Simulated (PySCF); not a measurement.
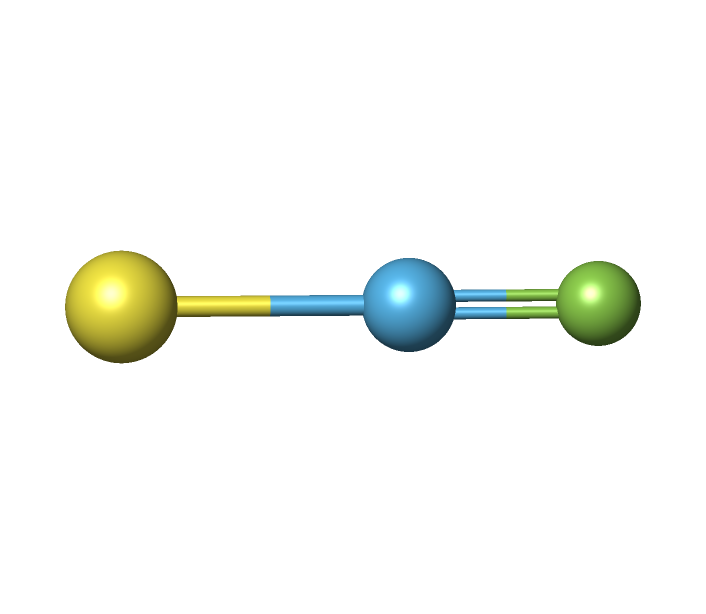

Colours: oxygen green, boron blue, bromine yellow.

Computed geometry: GFN2-xTB optimisation. No frequency run is at hand to confirm it as a minimum.

What does the picture show?

It has 3 atoms: 1 boron, 1 bromine and 1 oxygen (BBrO). SMILES: `O=BBr`. The point group is C∞v. All atoms lie on one line. Coordination: 1 B linear.

More results for the same structure follow; atom numbers are the same in all pictures, views and colours differ.

## Charges

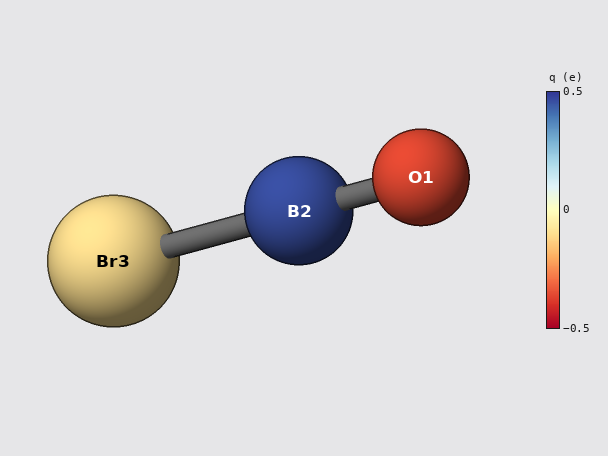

Atoms are coloured by their Mulliken charges. No frequency run is at hand to confirm it as a minimum. Level of theory: PBE0/pcSseg-1, gas phase (PySCF 2.14.0).

Give the Mulliken charges atom by atom.

```json
{"atom": "O1", "value (e)": "−0.36"}
{"atom": "B2", "value (e)": "0.46"}
{"atom": "Br3", "value (e)": "−0.10"}
```

## NMR shielding

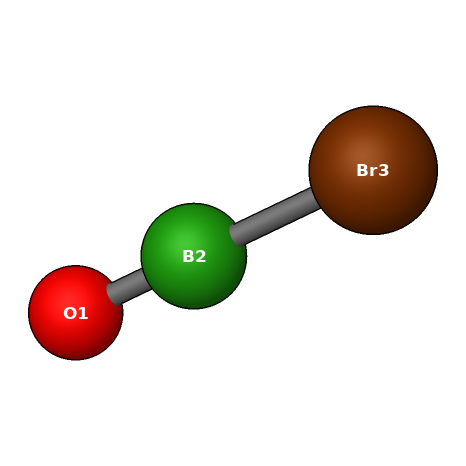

No frequency run is at hand to confirm it as a minimum. Method: GIAO PBE0/pcSseg-1 NMR shielding, non-relativistic, gas phase (PySCF 2.14.0). Principal shieldings σ11 ≤ σ22 ≤ σ33, span Ω = σ33 − σ11, skew κ = 3(σiso − σ22)/Ω.

Give the shielding tensors of the B atoms.

```
atom   σ11   σ22    σ33  σiso      Ω     κ
  B2  11.9  11.9  229.9  84.6  218.0  1.00
```

Shieldings and span in ppm.

## Electronic properties

No frequency run is at hand to confirm it as a minimum. Method: B3LYP/pcJ-1 (pcSseg-1 on Br), gas phase (PySCF 2.14.0).

Estimate the HOMO energy (Kohn–Sham orbital).

−9.35 eV.

What is the LUMO energy (Kohn–Sham orbital)?

0.01 eV.

Give the dipole moment at this level.

2.88 D.

Mulliken values depend strongly on the basis set and can even reverse the polarity of a bond. The geometry is semi-empirical. Around B, Br such bond lengths and angles can be off by a tenth of an ångström or more and by several degrees, and values that hang on the shape move with them.

Of two timed runs behind this (inputs of 3 atoms), the shorter took 2.5 s of wall time and the longer 3.5 s, on one thread (processor not recorded). Of these: PBE0/pcSseg-1 NMR shielding, 3.5 s.
